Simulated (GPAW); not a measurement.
## Screening of a field by 1T-CrO2 monolayer

Aim: the dipole that a field along the normal induces in 1T-CrO2 monolayer.

Calculated with GPAW 26.7.0; GPAW, PAW setups; layer in a repeated cell with vacuum, relaxation of atoms and in-plane cell, in the first sound run; inputs show where later runs differ.

## Step 1: The structure

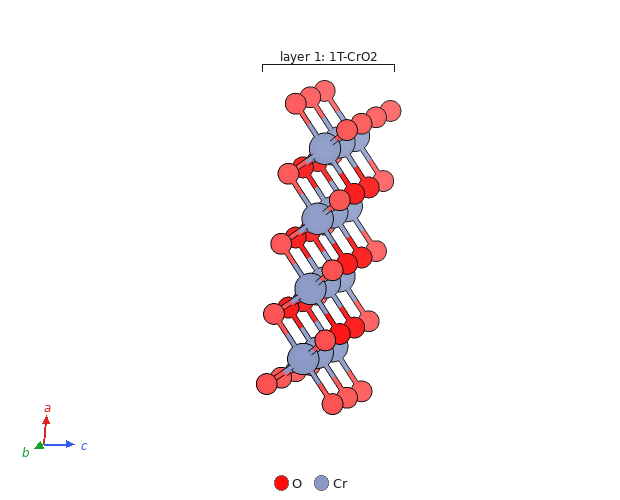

The starting structure, seen from the side, with the c axis across the page (oxygen red, chromium light blue). 3×2×1 cells are drawn. Some periodic images of atoms are drawn too.

The cell holds 3 atoms: 2 O and 1 Cr. Cell: a = 2.784 Å, b = 2.784 Å, c = 16.141 Å, α = 90.0°, β = 90.0°, γ = 120.0°. Vacuum lies along c.

## Step 2: Relaxation

The atoms are relaxed first, since the surface dipole, and with it the work function, follows the positions of the outer layers.

run.py reads:

```python
import json
import numpy as np
from ase import Atoms
from ase.filters import FrechetCellFilter
from ase.optimize import BFGS
from gpaw import GPAW, PW

slab = Atoms(
    ['O', 'Cr', 'O'],
    positions=[
        [1.39188, 0.80360, 7.00000],
        [0.00000, 0.00000, 8.07036],
        [-0.00000, 1.60720, 9.14072]],
    cell=[[2.78375, 0.0, 0.0], [-1.39188, 2.4108, 0.0], [0.0, 0.0, 16.1407]],
    pbc=[True, True, True],
    magmoms=[0.0, 3.0, 0.0])

slab.calc = GPAW(mode=PW(600), xc='PBE', kpts={'size': (12, 12, 1), 'gamma': True},
                 occupations={'name': 'fermi-dirac', 'width': 0.05}, nbands='160%',
                 convergence={'density': 1e-05}, maxiter=200,
                 symmetry={'tolerance': 1e-3}, txt='slab.txt')
result = {}
# The in-plane cell is free; stress needs a cell that repeats along all three vectors
path = []
opt = BFGS(FrechetCellFilter(slab, mask=[1, 1, 0, 0, 0, 1]), maxstep=0.2)
opt.attach(lambda: path.append((slab.get_potential_energy(), slab.positions.tolist(), slab.get_forces().tolist())))
result['relaxed'] = bool(opt.run(fmax=0.02, steps=45))
result['path'] = path
result['cell'] = slab.cell.tolist()
print('in-plane lattice', slab.cell.cellpar().round(4)[[0, 1, 5]])
energy = slab.get_potential_energy()
fermi = slab.calc.get_fermi_level()
v = slab.calc.get_electrostatic_potential().mean((0, 1)) - fermi
n = slab.calc.get_pseudo_density().mean((0, 1))
L = slab.cell[2, 2]
z = np.arange(len(v)) * L / len(v)
low, high = slab.positions[:, 2].min(), slab.positions[:, 2].max()
below, above = np.interp([low - 4.8, high + 4.8], z, v)
slopes = [np.interp(x, z, np.gradient(v, z)) for x in (low - 4.8, high + 4.8)]
eps = np.array([[slab.calc.get_eigenvalues(k, s) for k in range(len(slab.calc.get_ibz_k_points()))]
                for s in range(slab.calc.get_number_of_spins())]) - fermi
top, bottom = eps[eps < 0].max(), eps[eps > 0].min()
dipole = slab.get_dipole_moment()[2]
print(f'energy {energy:.4f} eV, Fermi level {fermi:.4f} eV, dipole {dipole:.5f} e A')
print(f'potential 4.8 A off the faces, from the Fermi level: lower {below:.4f} eV, upper {above:.4f} eV')
print(f'slope of the potential there: lower {slopes[0]:.5f}, upper {slopes[1]:.5f} eV/A')
print(f'nearest levels on the mesh: {top:.4f} and {bottom:.4f} eV')
print('magnetic moment', round(slab.get_magnetic_moment(), 3))
result.update(energy=energy, fermi=fermi, dipole=dipole, below=below, above=above, slopes=slopes, edges=[top, bottom],
              z=z.tolist(), v=v.tolist(), n=n.tolist(), positions=slab.positions.tolist(),
              forces=slab.get_forces(apply_constraint=False).tolist(), moments=slab.get_magnetic_moments().tolist())
json.dump(result, open('result.json', 'w'))
```

On the command line:

```bash
$ OMP_NUM_THREADS=1 OPENBLAS_NUM_THREADS=1 python run.py
```

The log of the run:

```text
Step          Energy          fmax
BFGS:    0      -24.443955        0.867094
BFGS:    1      -24.472143        0.678928
BFGS:    2      -24.567574        0.521595
BFGS:    3      -24.587056        0.399970
BFGS:    4      -24.623948        0.038159
BFGS:    5      -24.624289        0.005024
in-plane lattice [  2.8666   2.8666 120.0001]
energy -24.6171 eV, Fermi level -3.8598 eV, dipole 0.00023 e A
potential 4.8 A off the faces, from the Fermi level: lower 7.2072 eV, upper 7.2060 eV
slope of the potential there: lower -0.00030, upper 0.00081 eV/A
nearest levels on the mesh: -0.0484 and 0.0050 eV
magnetic moment 2.0
```

The job ended after 1.9 min (1 thread of AMD EPYC 9B45 (Zen 5), shared host; peak memory 0.38 GiB).

This step gave:

```yaml
dipole_along_the_normal: 2.32e-4 e·Å
levels_nearest_the_fermi_level_on_the_mesh: -0.04838, 0.005044 eV from the Fermi level
site_moments: -0.04210, 2.024, -0.04210 μB
sum_of_the_site_moments: 1.940 μB
```

Table of electrostatic potential energy of an electron (without an applied field's), less the Fermi level, planar mean by z:

```csv
z (Å),"electrostatic potential energy of an electron (without an applied field's), less the Fermi level, planar mean (eV)"
0,7.21
1,7.21
2,7.21
3,7.21
4,7.21
5,7.19
6,6.72
7,-10.1
8,-18.3
9,-12.3
10,6.37
11,7.18
12,7.20
13,7.21
14,7.21
15,7.21
16,7.21
```

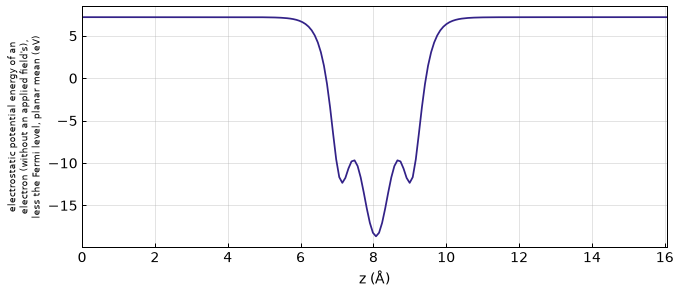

Electrostatic potential energy of an electron (without an applied field's), less the Fermi level, planar mean against z.

Table of pseudo valence density, planar mean by z:

```csv
z (Å),"pseudo valence density, planar mean (e/Å³)"
4,2.5e-5
5,9.1e-4
6,0.0406
7,0.991
8,0.678
9,1.04
10,0.0718
11,0.00156
12,4.3e-5
```

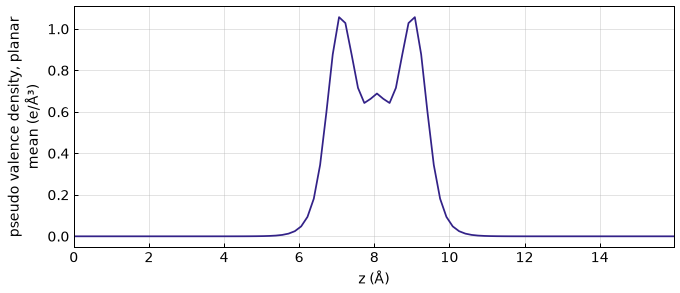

Pseudo valence density, planar mean against z.

Site moment by atom:

```csv
atom,site moment (μB)
O1,-0.04
Cr2,2.02
O3,-0.04
```

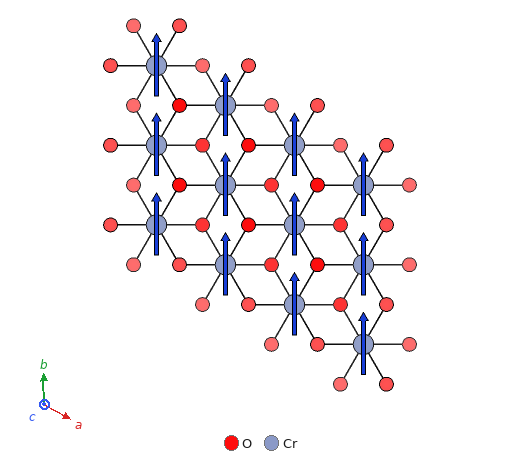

Site moment as arrows, the longest 2.02 μB. Up and down stand for the sign. Arrows give size and sign along the axis of quantisation, drawn up and down the page. 3×2×1 cells are drawn. Some periodic images of atoms are drawn too.

The relaxation lowered the energy of the cell by 0.181 eV (energies extrapolated to zero smearing; the optimiser's log prints free energies). The largest force left on a free atom is 0.0050 eV/Å.

## Step 3: Plane waves, PBE

The work function is the vacuum plateau of the electrostatic potential less the Fermi level; a dipole layer lets the two faces have plateaus of their own.

This step: GPAW, PAW setups; slab in vacuum (GPAW 26.7.0).

The cell differs from the one that the last finished run ended in (c 16.141 → 15.966 Å).

Edit run.py of step 2 so:

```diff
@@ -3,4 +3,2 @@
 from ase import Atoms
-from ase.filters import FrechetCellFilter
-from ase.optimize import BFGS
 from gpaw import GPAW, PW
@@ -10,22 +8,15 @@
     positions=[
-        [1.39188, 0.80360, 7.00000],
-        [0.00000, 0.00000, 8.07036],
-        [-0.00000, 1.60720, 9.14072]],
-    cell=[[2.78375, 0.0, 0.0], [-1.39188, 2.4108, 0.0], [0.0, 0.0, 16.1407]],
-    pbc=[True, True, True],
+        [1.43331, 0.82752, 7.00000],
+        [0.00000, 0.00000, 7.98292],
+        [0.00000, 1.65504, 8.96584]],
+    cell=[[2.86661, 0.0, 0.0], [-1.43331, 2.48256, 0.0], [0.0, 0.0, 15.9658]],
+    pbc=[True, True, False],
     magmoms=[0.0, 3.0, 0.0])
 
-slab.calc = GPAW(mode=PW(600), xc='PBE', kpts={'size': (12, 12, 1), 'gamma': True},
+slab.calc = GPAW(mode=PW(500), xc='PBE', kpts={'size': (12, 12, 1), 'gamma': True},
                  occupations={'name': 'fermi-dirac', 'width': 0.05}, nbands='160%',
                  convergence={'density': 1e-05}, maxiter=200,
+                 poissonsolver={'dipolelayer': 'xy'},
                  symmetry={'tolerance': 1e-3}, txt='slab.txt')
 result = {}
-# The in-plane cell is free; stress needs a cell that repeats along all three vectors
-path = []
-opt = BFGS(FrechetCellFilter(slab, mask=[1, 1, 0, 0, 0, 1]), maxstep=0.2)
-opt.attach(lambda: path.append((slab.get_potential_energy(), slab.positions.tolist(), slab.get_forces().tolist())))
-result['relaxed'] = bool(opt.run(fmax=0.02, steps=45))
-result['path'] = path
-result['cell'] = slab.cell.tolist()
-print('in-plane lattice', slab.cell.cellpar().round(4)[[0, 1, 5]])
 energy = slab.get_potential_energy()
```

The log of the run:

```text
energy -23.9324 eV, Fermi level -3.8121 eV, dipole 0.00039 e A
potential 4.8 A off the faces, from the Fermi level: lower 7.2023 eV, upper 7.1941 eV
slope of the potential there: lower -0.00202, upper 0.00202 eV/A
nearest levels on the mesh: -0.0495 and 0.0039 eV
magnetic moment 2.0
```

Run time: 15 s. Hardware: 1 thread; peak memory 0.21 GiB.

This step gave:

| Property | Result |
| --- | --- |
| dipole along the normal | 3.89e-4 e·Å |
| levels nearest the Fermi level on the mesh | -0.04952, 0.003854 eV from the Fermi level |
| upper work function | 7.194 eV |
| lower work function | 7.202 eV |
| site moments | -0.04221, 2.023, -0.04221 μB |
| sum of the site moments | 1.939 μB |

Electrostatic potential energy of an electron (without an applied field's), less the Fermi level, planar mean against z:

```csv
z (Å),"electrostatic potential energy of an electron (without an applied field's), less the Fermi level, planar mean (eV)"
0,7.20
1,7.20
2,7.20
3,7.20
4,7.20
5,7.18
6,6.52
7,-11.8
8,-18.6
9,-11.4
10,6.59
11,7.17
12,7.19
13,7.19
14,7.19
15,7.19
```

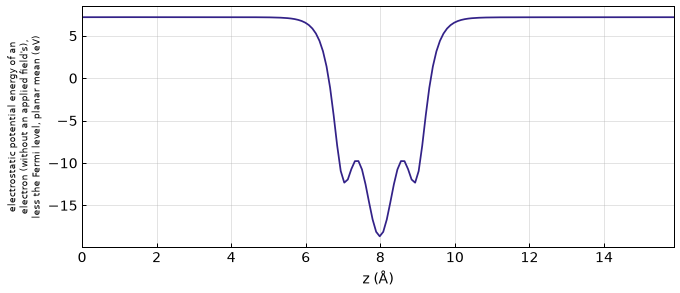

Electrostatic potential energy of an electron (without an applied field's), less the Fermi level, planar mean, plotted against z.

Pseudo valence density, planar mean against z:

```csv
z (Å),"pseudo valence density, planar mean (e/Å³)"
4,3.9e-5
5,0.00131
6,0.0590
7,1.04
8,0.687
9,1.02
10,0.0517
11,0.00113
12,3.5e-5
```

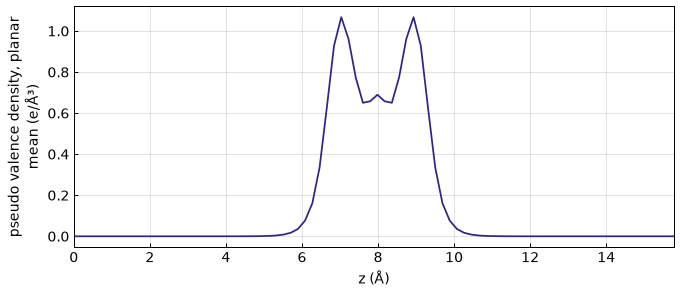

Pseudo valence density, planar mean, plotted against z.

Force by atom:

```csv
atom,x (eV/Å),y (eV/Å),z (eV/Å),size
O1,0.0000,0.0000,0.0515,0.0515
Cr2,0.0000,0.0000,0.0000,0.0000
O3,0.0000,0.0000,-0.0515,0.0515
```

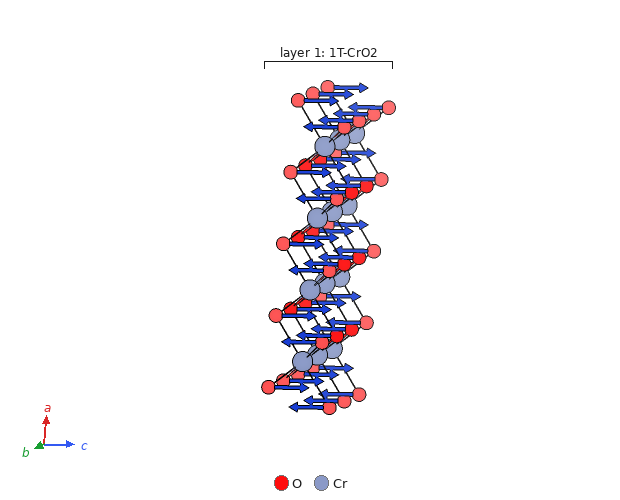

Force as arrows, the longest 0.0515 eV/Å. 3×2×1 cells are drawn. Some periodic images of atoms are drawn too.

The potential is flat to 0.002 eV/Å where it is read, so the vacuum is wide enough.

## Step 4: In a field

A uniform field along the normal polarises the slab; the atoms stay fixed, so this is the electronic response alone.

Edit run.py of step 3 so:

```diff
@@ -4,2 +4,3 @@
 from gpaw import GPAW, PW
+from gpaw.external import ConstantElectricField
 
@@ -19,2 +20,3 @@
                  poissonsolver={'dipolelayer': 'xy'},
+                 external=ConstantElectricField(-0.2, [0, 0, 1]),
                  symmetry={'tolerance': 1e-3}, txt='slab.txt')
```

The log of the run:

```text
energy -23.9340 eV, Fermi level -3.8135 eV, dipole -0.02445 e A
potential 4.8 A off the faces, from the Fermi level: lower 6.8890 eV, upper 7.5108 eV
slope of the potential there: lower -0.00203, upper 0.00203 eV/A
nearest levels on the mesh: -0.0490 and 0.0037 eV
magnetic moment 2.0
```

Wall time 56 s (1 thread); peak memory 0.33 GiB.

Numbers from this step:

```
dipole along the normal                                         : -0.02445 e·Å
levels nearest the Fermi level on the mesh                      : -0.04904, 0.003702 eV from the Fermi level
site moments                                                    : -0.04349, 2.023, -0.04099 μB
potential below the slab, the applied field's own ramp left out : 6.889 eV from the Fermi level
potential above the slab, the applied field's own ramp left out : 7.511 eV from the Fermi level
```

The electrostatic potential energy of an electron (without an applied field's), less the Fermi level, planar mean by z:

```csv
z (Å),"electrostatic potential energy of an electron (without an applied field's), less the Fermi level, planar mean (eV)"
0,7.20
2,6.89
4,6.89
6,6.22
8,-18.6
10,6.89
12,7.51
14,7.51
```

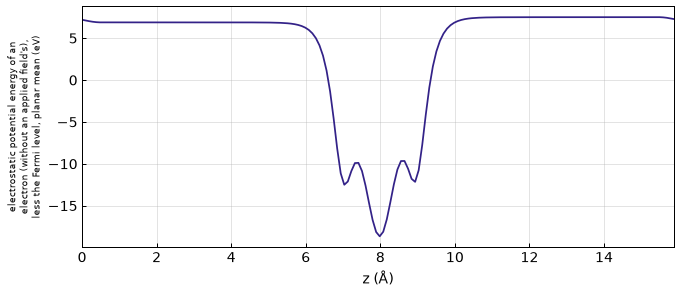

Electrostatic potential energy of an electron (without an applied field's), less the Fermi level, planar mean against z.

Force by atom:

```csv
atom,x (eV/Å),y (eV/Å),z (eV/Å),size
O1,0.000,-0.001,0.106,0.107
Cr2,0.000,0.000,-0.113,0.113
O3,0.000,0.001,0.007,0.007
```

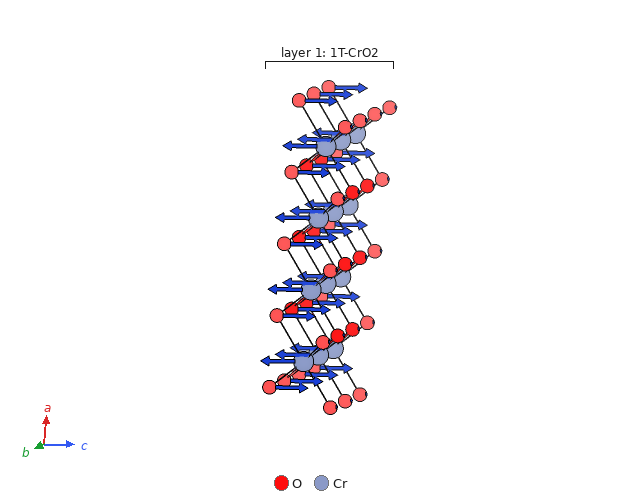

Force as arrows, the longest 0.113 eV/Å. 3×2×1 cells are drawn. Some periodic images of atoms are drawn too.

The dipole is now -0.0245 e Å, against 3.9e-4 in the run without a field.

## Step 5: In a field

Edit run.py of step 4 so:

```diff
@@ -20,3 +20,3 @@
                  poissonsolver={'dipolelayer': 'xy'},
-                 external=ConstantElectricField(-0.2, [0, 0, 1]),
+                 external=ConstantElectricField(-0.1, [0, 0, 1]),
                  symmetry={'tolerance': 1e-3}, txt='slab.txt')
```

The log of the run:

```text
energy -23.9322 eV, Fermi level -3.8129 eV, dipole -0.01222 e A
potential 4.8 A off the faces, from the Fermi level: lower 7.0437 eV, upper 7.3545 eV
slope of the potential there: lower -0.00203, upper 0.00203 eV/A
nearest levels on the mesh: -0.0491 and 0.0037 eV
magnetic moment 2.0
```

Elapsed: 57 s, on 1 thread; peak memory 0.33 GiB.

This step gave:

```
dipole along the normal                                         : -0.01222 e·Å
levels nearest the Fermi level on the mesh                      : -0.04907, 0.003684 eV from the Fermi level
site moments                                                    : -0.04285, 2.023, -0.04160 μB
potential below the slab, the applied field's own ramp left out : 7.044 eV from the Fermi level
potential above the slab, the applied field's own ramp left out : 7.355 eV from the Fermi level
```

The electrostatic potential energy of an electron (without an applied field's), less the Fermi level, planar mean by z:

```csv
z (Å),"electrostatic potential energy of an electron (without an applied field's), less the Fermi level, planar mean (eV)"
0,7.20
1,7.04
2,7.04
3,7.04
4,7.04
5,7.02
6,6.37
7,-11.9
8,-18.6
9,-11.3
10,6.74
11,7.33
12,7.35
13,7.35
14,7.35
15,7.36
```

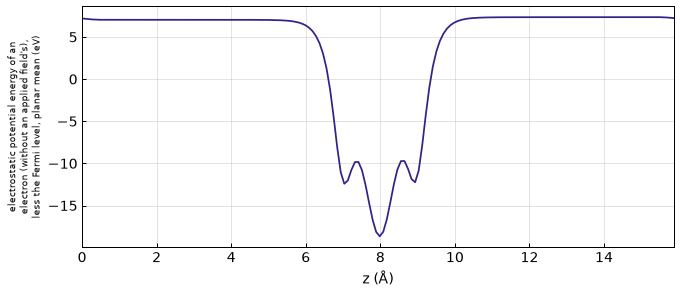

Electrostatic potential energy of an electron (without an applied field's), less the Fermi level, planar mean against z.

Force by atom:

```csv
atom,x (eV/Å),y (eV/Å),z (eV/Å),size
O1,-0.0003,-0.0013,0.0786,0.0786
Cr2,0.0001,0.0000,-0.0564,0.0564
O3,0.0002,0.0013,-0.0219,0.0219
```

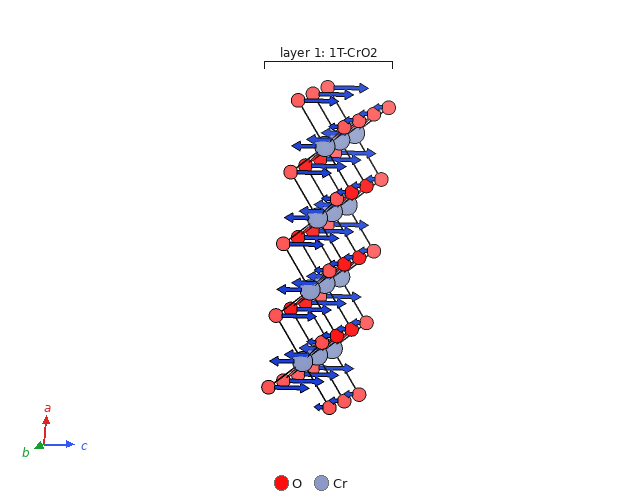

Force as arrows, the longest 0.0786 eV/Å. 3×2×1 cells are drawn. Some periodic images of atoms are drawn too.

The dipole is now -0.0122 e Å, against 3.9e-4 in the run without a field.

## Step 6: In a field

Edit run.py of step 5 so:

```diff
@@ -20,3 +20,3 @@
                  poissonsolver={'dipolelayer': 'xy'},
-                 external=ConstantElectricField(-0.1, [0, 0, 1]),
+                 external=ConstantElectricField(-0.05, [0, 0, 1]),
                  symmetry={'tolerance': 1e-3}, txt='slab.txt')
```

The log of the run:

```text
energy -23.9318 eV, Fermi level -3.8128 eV, dipole -0.00611 e A
potential 4.8 A off the faces, from the Fermi level: lower 7.1212 eV, upper 7.2766 eV
slope of the potential there: lower -0.00203, upper 0.00203 eV/A
nearest levels on the mesh: -0.0491 and 0.0037 eV
magnetic moment 2.0
```

Run time: 54 s. Hardware: 1 thread; peak memory 0.33 GiB.

Electrostatic potential energy of an electron (without an applied field's), less the Fermi level, planar mean against z:

```csv
z (Å),"electrostatic potential energy of an electron (without an applied field's), less the Fermi level, planar mean (eV)"
0,7.20
2,7.12
4,7.12
6,6.44
8,-18.6
10,6.67
12,7.27
14,7.28
```

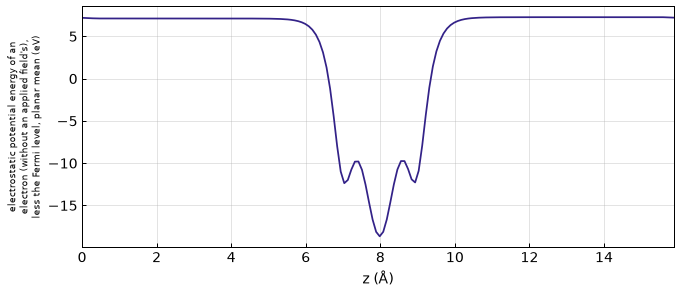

Electrostatic potential energy of an electron (without an applied field's), less the Fermi level, planar mean, plotted against z.

## Step 7: In a field

Edit run.py of step 6 so:

```diff
@@ -20,3 +20,3 @@
                  poissonsolver={'dipolelayer': 'xy'},
-                 external=ConstantElectricField(-0.05, [0, 0, 1]),
+                 external=ConstantElectricField(0.05, [0, 0, 1]),
                  symmetry={'tolerance': 1e-3}, txt='slab.txt')
```

The log of the run:

```text
energy -23.9318 eV, Fermi level -3.8128 eV, dipole 0.00611 e A
potential 4.8 A off the faces, from the Fermi level: lower 7.2766 eV, upper 7.1212 eV
slope of the potential there: lower -0.00203, upper 0.00203 eV/A
nearest levels on the mesh: -0.0491 and 0.0037 eV
magnetic moment 2.0
```

The job ended after 57 s (1 thread; peak memory 0.33 GiB).

Electrostatic potential energy of an electron (without an applied field's), less the Fermi level, planar mean against z:

```csv
z (Å),"electrostatic potential energy of an electron (without an applied field's), less the Fermi level, planar mean (eV)"
0,7.20
1,7.28
2,7.28
3,7.28
4,7.27
5,7.25
6,6.58
7,-11.8
8,-18.6
9,-11.4
10,6.52
11,7.10
12,7.12
13,7.12
14,7.12
15,7.12
```

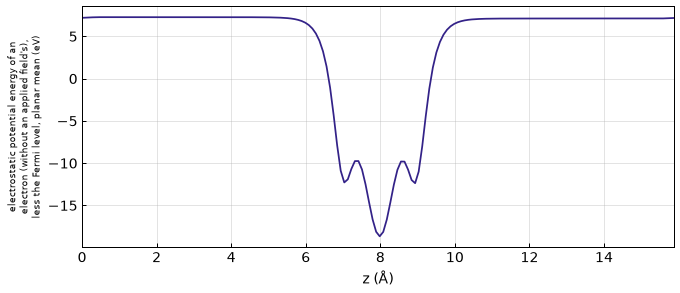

Electrostatic potential energy of an electron (without an applied field's), less the Fermi level, planar mean against z.

(Part 1 of 2 ends here.)

[Logs are printed without paths, hosts, clocks, repeated set-up lines and the standing remarks that a program may print on its own settings, such as how far it seeks lower states.]

[Hosts, paths, dates, database ids (printed as entryN), source tags and the programs' standing remarks are cut or masked in the printed files.]
